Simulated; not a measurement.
# A ladder of methods for C3H10NP (SMILES CP(C)(C)=N)

C3H10NP has 15 atoms, charge 0, and is taken as a singlet. As SMILES, `CP(C)(C)=N`. The shape is that of a PBE0-D4/def2-TZVP optimisation.

```xyz
15

C    -1.6174    0.1885    0.3170
P     0.1002    0.3415   -0.2671
C     1.0538    0.1521    1.2722
C     0.4079   -1.1754   -1.1855
N     0.4502    1.5379   -1.2003
H    -1.8604    1.0523    0.9397
H    -1.7789   -0.7227    0.8977
H    -2.2819    0.1922   -0.5486
H     0.8685    1.0156    1.9148
H     2.1163    0.1313    1.0241
H     0.7878   -0.7571    1.8163
H     0.1830   -2.0596   -0.5871
H     1.4553   -1.1925   -1.4889
H    -0.2113   -1.1709   -2.0833
H     0.3270    2.4669   -0.8212
```

Quantity: the energy change with the P2–C4 bond stretched from 1.800 to 2.070 Å, in eV. The values are calculated.

```tsv
level	kind	program	value (eV)	CPU time (all runs)
BLYP/6-31G* (spherical functions) (restricted)	GGA	unnamed code	0.31	20 s
B3LYP/6-31G* (spherical functions) (restricted)	global hybrid	unnamed code	0.42	22 s
HSE06/6-31G* (spherical functions) (restricted)	range-separated hybrid	unnamed code	0.49	24 s
wB97M-V/6-31G* (spherical functions) (restricted)	range-separated hybrid	unnamed code	0.51	3.8 min
B2PLYP/6-31G* (spherical functions) (restricted)	double hybrid	unnamed code	0.47	31 s
PBE-QIDH/6-31G* (spherical functions) (restricted)	double hybrid	unnamed code	0.57	30 s
RPA@PBE/6-31G* (spherical functions) (restricted)	RPA	unnamed code	0.45	35 s
MP2/6-31G* (spherical functions) (restricted)	perturbation theory	unnamed code	0.53	9.2 s
```

The first shape isn't each level's own minimum. The values span 0.31 to 0.57 eV. Times are those of the runs behind each value, whatever else they computed, on shared processors: orders of magnitude only.

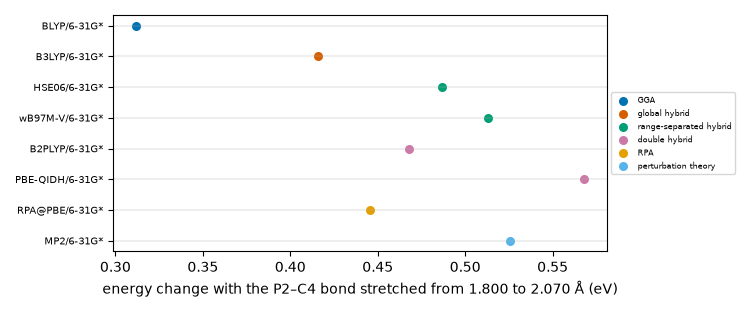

The values of the table, level by level.

Hardware for the timed runs behind this: one thread of Arm Neoverse V2. The hosts were shared with other jobs. The program was a development build.
